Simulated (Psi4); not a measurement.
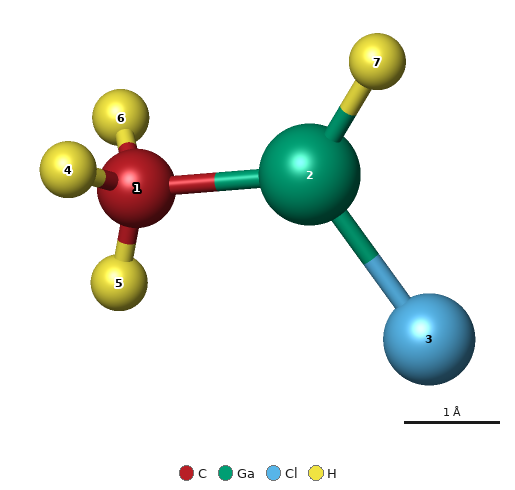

Figure 1. The input geometry (ball-and-stick view, seen at a tilt; atoms are numbered from 1 in the order of the input). Sticks mark near contacts.

Single-point calculation, with input and output: CH$_{4}$ClGa

The run: single-point calculation of CH$_{4}$ClGa, SMILES [CH3][GaH][Cl]. Method and program: wB97X-D/cc-pVTZ, RKS (Psi4 1.11).

The geometry comes from this level: PBE0-D4/def2-TZVP.

**Input (job.in)**
```
memory 1600 MB

molecule molecule1 {
  0 1
  C     -0.730500     0.588300    -0.200700
  Ga     0.846300    -0.538100     0.035700
  Cl     0.865000    -1.794800     1.792800
  H     -0.435900     1.637200    -0.283800
  H     -1.418300     0.473600     0.636300
  H     -1.245900     0.318700    -1.126000
  H      2.119300    -0.684800    -0.854300
  symmetry c1
}

set {
  basis                   cc-pVTZ
  scf_type                df
  scf_initial_accelerator none
}

e_tot = energy('wb97x-d')
```

Hardware: 1 thread of Intel Xeon @ 2.90GHz (Ice Lake), 16 GiB of memory available, shared host.

Run as:
```bash
psi4 -i job.in -o job.out -n 1
```

**The program's output**
```
Psi4 1.11 release

   => Loading Basis Set <=

    Name: CC-PVTZ
    Role: ORBITAL
    Keyword: BASIS

   => WB97X-D: Empirical Dispersion <=

    Chai and Head-Gordon Dispersion Correction

        s6 =       1.000000

         ---------------------------------------------------------
                                   SCF
                              RKS Reference
                        1 Threads,   1525 MiB Core
         ---------------------------------------------------------

  ==> Geometry <==

    Molecular point group: c1
    Full point group: C1

    Geometry (in Angstrom), charge = 0, multiplicity = 1:

       Center              X                  Y                   Z               Mass
    ------------   -----------------  -----------------  -----------------  -----------------
         C           -1.387784288002     1.347378125775    -0.710214233138    12.000000000000
         GA           0.189015711998     0.220978125775    -0.473814233138    68.925573500000
         CL           0.207715711998    -1.035721874225     1.283285766862    34.968852682000
         H           -1.093184288002     2.396278125775    -0.793314233138     1.007825032230
         H           -2.075584288002     1.232678125775     0.126785766862     1.007825032230
         H           -1.903184288002     1.077778125775    -1.635514233138     1.007825032230
         H            1.462015711998     0.074278125775    -1.363814233138     1.007825032230

  Running in c1 symmetry.

  Rotational constants: A =      0.46309  B =      0.10596  C =      0.08764 [cm^-1]
  Rotational constants: A =  13883.17485  B =   3176.73605  C =   2627.23176 [MHz]
  Nuclear repulsion =  245.643998609539153

  Charge       = 0
  Multiplicity = 1
  Electrons    = 58
  Nalpha       = 29
  Nbeta        = 29

  ==> Algorithm <==

  SCF Algorithm Type is DF.
  DIIS enabled.
  MOM disabled.
  Fractional occupation disabled.
  Guess Type is SAD.
  Energy threshold   = 1.00e-06
  Density threshold  = 1.00e-06
  Integral threshold = 1.00e-12

  ==> Primary Basis <==

  Basis Set: CC-PVTZ
    Blend: CC-PVTZ
    Number of shells: 61
    Number of basis functions: 163
    Number of Cartesian functions: 183
    Spherical Harmonics?: true
    Max angular momentum: 3

  ==> DFT Potential <==

   => LibXC <=

    Version 7.1.2

   => Composite Functional: WB97X-D <=

    wB97X-D Hyb-GGA Exchange-Correlation Functional

    Deriv               =              1
    GGA                 =           TRUE
    Meta                =          FALSE

    Exchange Hybrid     =           TRUE
    MP2 Hybrid          =          FALSE

   => Exchange-Correlation Functionals <=

    1.0000   wB97X-D range-separated functional

   => Exact (HF) Exchange <=

    0.7780            HF,LR [omega = 0.2000]
    0.2220               HF

   => LibXC Density Thresholds  <==

    XC_HYB_GGA_XC_WB97X_D:  1.00E-14

   => Molecular Quadrature <=

    Radial Scheme          =       TREUTLER
    Pruning Scheme         =           NONE
    Nuclear Scheme         =       TREUTLER

    Blocking Scheme        =         OCTREE
    BS radius alpha        =              1
    Pruning alpha          =              1
    Radial Points          =             75
    Spherical Points       =            302
    Total Points           =         151807
    Total Blocks           =           1194
    Max Points             =            256
    Max Functions          =            163
    Weights Tolerance      =       1.00E-15

   => Loading Basis Set <=

    Name: (CC-PVTZ AUX)
    Role: JKFIT
    Keyword: DF_BASIS_SCF

  ==> Integral Setup <==

  DFHelper Memory: AOs need 0.317 GiB; user supplied 0.544 GiB.
  SCF_SUBTYPE=INCORE selected. In-core MEM_DF algorithm will be used.
  Using in-core AOs.

  ==> MemDFJK: Density-Fitted J/K Matrices <==

    J tasked:                   Yes
    K tasked:                   Yes
    wK tasked:                  Yes
    Omega:                2.000E-01
    Memory [MiB]:               557
    Algorithm:                 Core
    Schwarz Cutoff:           1E-12
    Mask sparsity (%):       1.1442
    Fitting Condition:        1E-10

   => Auxiliary Basis Set <=

  Basis Set: (CC-PVTZ AUX)
    Blend: CC-PVTZ-JKFIT
    Number of shells: 153
    Number of basis functions: 527
    Number of Cartesian functions: 650
    Spherical Harmonics?: true
    Max angular momentum: 4

  Cached 100.0% of DFT collocation blocks in 0.573 [GiB].

  Minimum eigenvalue in the overlap matrix is 1.5567032289E-03.
  Reciprocal condition number of the overlap matrix is 2.2642818435E-04.
    Using symmetric orthogonalization.

  ==> Pre-Iterations <==

  SCF Guess: Superposition of Atomic Densities via on-the-fly atomic UHF (no occupation information).

   -------------------------
    Irrep   Nso     Nmo
   -------------------------
     A        163     163
   -------------------------
    Total     163     163
   -------------------------

  ==> Iterations <==

                           Total Energy        Delta E     RMS |[F,P]|

   @DF-RKS iter SAD: -2421.88312478902162   -2.42188e+03   0.00000e+00
   @DF-RKS iter   1: -2424.31386029075657   -2.43074e+00   1.30748e-02 DIIS
   @DF-RKS iter   2: -2418.41093157876003    5.90293e+00   3.94739e-02 DIIS
   @DF-RKS iter   3: -2425.70406652518295   -7.29313e+00   2.06206e-03 DIIS
   @DF-RKS iter   4: -2425.73602031357814   -3.19538e-02   8.16440e-04 DIIS
   @DF-RKS iter   5: -2425.74373477560584   -7.71446e-03   1.06510e-04 DIIS
   @DF-RKS iter   6: -2425.74394902730592   -2.14252e-04   2.23999e-05 DIIS
   @DF-RKS iter   7: -2425.74396140046429   -1.23732e-05   1.00330e-05 DIIS
   @DF-RKS iter   8: -2425.74396363818823   -2.23772e-06   2.14109e-06 DIIS
   @DF-RKS iter   9: -2425.74396387867091   -2.40483e-07   5.87725e-07 DIIS
  Energy and wave function converged.

  ==> Post-Iterations <==

   Electrons on quadrature grid:
      Ntotal   =   57.9999961237 ; deviation = -3.876e-06

    Orbital Energies [Eh]
    ---------------------

    Doubly Occupied:

       1A   -372.837392     2A   -101.698661     3A    -46.111554
       4A    -40.843289     5A    -40.839632     6A    -40.838242
       7A    -10.285747     8A     -9.559865     9A     -7.304362
      10A     -7.300943    11A     -7.299727    12A     -5.635471
      13A     -3.917490    14A     -3.908215    15A     -3.903674
      16A     -0.964608    17A     -0.956126    18A     -0.953976
      19A     -0.952146    20A     -0.949557    21A     -0.880168
      22A     -0.793291    23A     -0.537643    24A     -0.501060
      25A     -0.497754    26A     -0.418093    27A     -0.410797
      28A     -0.399028    29A     -0.366831

    Virtual:

      30A      0.010178    31A      0.069142    32A      0.096948
      33A      0.136484    34A      0.158491    35A      0.166870
      36A      0.177489    37A      0.208663    38A      0.251137
      39A      0.252211    40A      0.264268    41A      0.270429
      42A      0.294753    43A      0.297023    44A      0.345855
      45A      0.374345    46A      0.393870    47A      0.412203
      48A      0.426416    49A      0.467792    50A      0.498277
      51A      0.519843    52A      0.523330    53A      0.538263
      54A      0.563865    55A      0.565742    56A      0.582883
      57A      0.639370    58A      0.655665    59A      0.667422
      60A      0.671727    61A      0.723142    62A      0.740183
      63A      0.823929    64A      0.910596    65A      0.930849
      66A      0.943753    67A      0.953703    68A      0.973734
      69A      0.983946    70A      0.998743    71A      1.034372
      72A      1.044809    73A      1.099487    74A      1.103612
      75A      1.123747    76A      1.150911    77A      1.158526
      78A      1.162991    79A      1.215831    80A      1.232130
      81A      1.240021    82A      1.284779    83A      1.354953
      84A      1.357787    85A      1.388116    86A      1.416624
      87A      1.430036    88A      1.552007    89A      1.581458
      90A      1.650574    91A      1.704152    92A      1.962579
      93A      2.022967    94A      2.046126    95A      2.055587
      96A      2.106862    97A      2.128422    98A      2.154712
      99A      2.195333   100A      2.198100   101A      2.212768
     102A      2.226320   103A      2.243664   104A      2.298026
     105A      2.337599   106A      2.379644   107A      2.389952
     108A      2.420875   109A      2.444607   110A      2.535391
     111A      2.543004   112A      2.565692   113A      2.786620
     114A      2.801711   115A      2.853881   116A      2.883061
     117A      2.920593   118A      2.986203   119A      3.039264
     120A      3.075492   121A      3.106428   122A      3.134281
     123A      3.168428   124A      3.203149   125A      3.271788
     126A      3.378047   127A      3.401913   128A      3.417685
     129A      3.461099   130A      3.485316   131A      3.504654
     132A      3.573796   133A      3.581935   134A      3.602210
     135A      3.612737   136A      3.825632   137A      3.858371
     138A      3.897790   139A      3.914749   140A      3.957235
     141A      4.004008   142A      4.051715   143A      4.074923
     144A      4.153880   145A      4.162852   146A      4.174229
     147A      4.217529   148A      4.320801   149A      4.572328
     150A      4.596006   151A      4.765938   152A      4.803051
     153A      4.973308   154A      5.048539   155A      5.116230
     156A      5.142918   157A      5.170141   158A      5.269522
     159A      5.331163   160A      5.382740   161A      5.924542
     162A      5.925175   163A     12.468077

    Final Occupation by Irrep:
              A
    DOCC [    29 ]
    NA   [    29 ]
    NB   [    29 ]

  @DF-RKS Final Energy: -2425.74396387867091

   => Energetics <=

    Nuclear Repulsion Energy =            245.6439986095391532
    One-Electron Energy =               -3863.1088619173774532
    Two-Electron Energy =                1273.1698405891734183
    DFT Exchange-Correlation Energy =     -81.4471310128910915
    Empirical Dispersion Energy =          -0.0018101471149830
    VV10 Nonlocal Energy =                  0.0000000000000000
    Total Energy =                      -2425.7439638786709111

Computation Completed

Properties will be evaluated at   0.000000,   0.000000,   0.000000 [a0]

Properties computed using the SCF density matrix

 Multipole Moments:

 ------------------------------------------------------------------------------------
     Multipole            Electronic (a.u.)      Nuclear  (a.u.)        Total (a.u.)
 ------------------------------------------------------------------------------------

 L = 1.  Multiply by 2.5417464519 to convert [e a0] to [Debye]
 Dipole X            :          4.5463168           -4.8112214           -0.2649046
 Dipole Y            :         -3.3082570            3.9841687            0.6759117
 Dipole Z            :          0.7834588           -1.5108843           -0.7274255
 Magnitude           :                                                    1.0277057

 ------------------------------------------------------------------------------------

	total time  =         16 seconds =       0.27 minutes

    Psi4 run time: 0:00:15.64
```

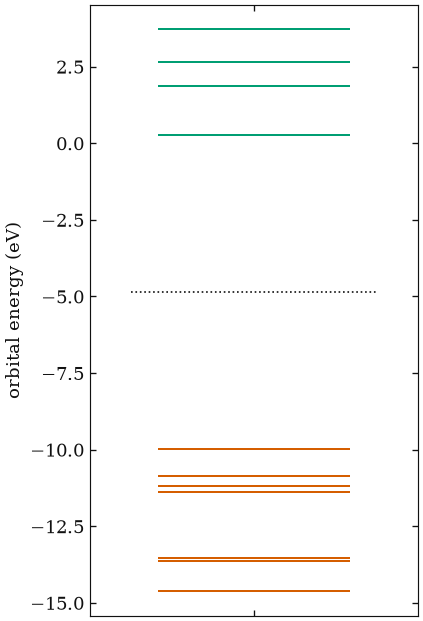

Figure 2. Orbital energies near the frontier; the dotted line parts filled from empty levels, and levels within 0.02 eV of each other stand side by side. Highest filled −9.98 eV, lowest empty 0.28 eV, 10.26 eV apart.

**Summary**

| quantity | value |
| --- | --- |
| outcome | converged |
| total energy | −2425.743964 hartree |
| dispersion energy | −0.001810 hartree |
| basis functions | 163 |
| HOMO | −9.98 eV |
| LUMO | 0.28 eV |
| dipole moment | 2.61 D |
| wall time | 17 s |
| peak memory | 1.5 GiB |
